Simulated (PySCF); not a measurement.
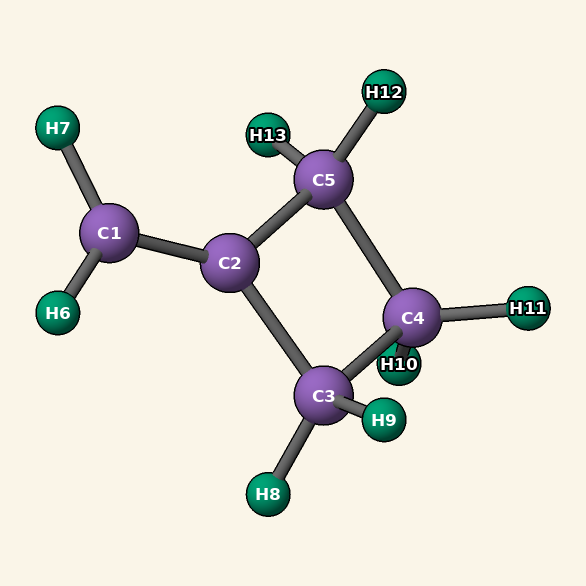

The questions are on isotropic NMR shieldings of the C atoms. The computed structure is the end point of a PBE0-D3(BJ)/def2-SVP optimisation. No frequency run is at hand to confirm it as a minimum. Properties computed with GIAO PBE0/pcSseg-1 NMR shielding, non-relativistic, IEF-PCM dimethylsulfoxide (PySCF 2.14.0).

Give the isotropic NMR shieldings of the C atoms atom by atom.

| atom | σ (ppm) |
| --- | --- |
| C1 | 71.3 |
| C2 | 22.0 |
| C3 | 152.0 |
| C4 | 168.4 |
| C5 | 152.1 |

Time and hardware: the PBE0/pcSseg-1 NMR shielding run behind this (13 atoms in its input) took 7.4 s of wall time on one thread of Arm Neoverse V2, with a peak memory of 0.67 GiB. The host was shared with other jobs, which can slow a run.
